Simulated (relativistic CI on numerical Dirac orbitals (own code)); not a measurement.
# Run report: Fe³⁺, relativistic CI calculation

System: Fe³⁺.
Method: Dirac-Coulomb-Breit CI, KLI orbitals optimised for each configuration, model QED (radiative potential, 1s self-energy scaled to tabulated hydrogen-like ionisation energies), multiplet model of core-to-valence dipole absorption (relativistic CI on numerical Dirac orbitals, in-house).

**Input file**
```
atom Fe  Z=26  charge=3  electrons=23
nucleus A=56  rms_radius_fm=3.7377
hamiltonian dirac-coulomb  breit=on  qed=on  c_scale=1
orbitals kli  potential=per-configuration
slater_scale 1
correlation none
mixing on
configurations
  [Ar] 3d5
  [He] 2s2 2p5 3s2 3p6 3d6
end
absorption L2,3 T=80 lorentz=0.6 gauss=0.3
crystal_field free
```

Hardware: 1 CPU thread, shared host.

The program writes its results to a structured record and prints no log; tables and figures of this report are taken from that record.

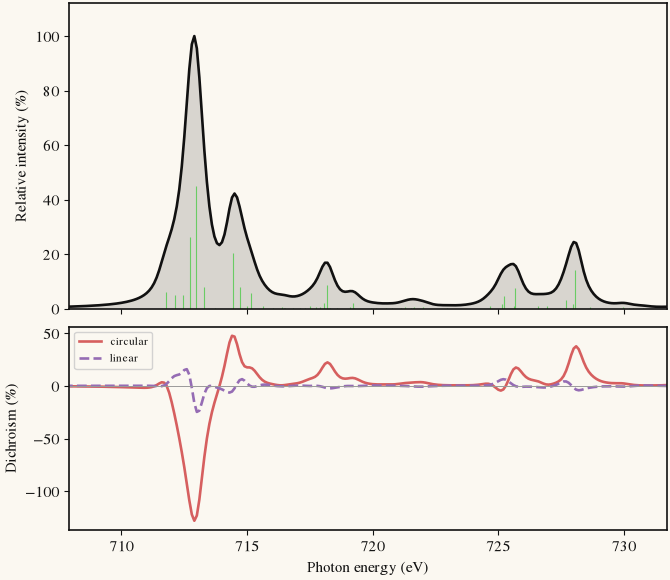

Fig. 1: L₂,₃ X-ray absorption of Fe³⁺, [Ar] 3d⁵, in no crystal field (free ion). Sticks are the strongest transitions, on a scale of their own. Multiplet model: relativistic Dirac–Coulomb–Breit theory, one configuration a step, Slater integrals scaled by 1, 80 K, Voigt broadening (Lorentzian 0.6 eV, Gaussian 0.3 eV full widths), computed with a radial Dirac CI code. Dichroism is for the ground state at zero temperature, magnetised by an exchange field of 10 meV on Sz (linear: z less the mean of x and y). The main maxima lie at 712.9 eV (100), 714.5 eV (42), 718.1 eV (17), 725.6 eV (16) and 728.0 eV (24), heights in % of the largest; the centroid is at 716.7 eV. The lower edge holds 0.79 of the intensity (branching ratio, edges parted at 723 eV, split at the minimum of the curve and uncertain by about 0.02), and the core spin-orbit splitting of the orbitals is 13.0 eV. The ground state has S = 2.50. The circular dichroism (Δm = −1 less Δm = +1) is largest at 712.9 eV, −128 % of the isotropic maximum; its integrals over the lower and upper edge are −0.065 and 0.061 of the sum over the three polarisations. The magnetised ground state has ⟨Lz⟩ = 0.00 and ⟨Sz⟩ = −2.50.

**Results in brief**

- outcome: converged
- CPU time: 1.3 s

**Notes**

Caveats: free-ion energies, so absolute edge positions are off by a few eV from solids.
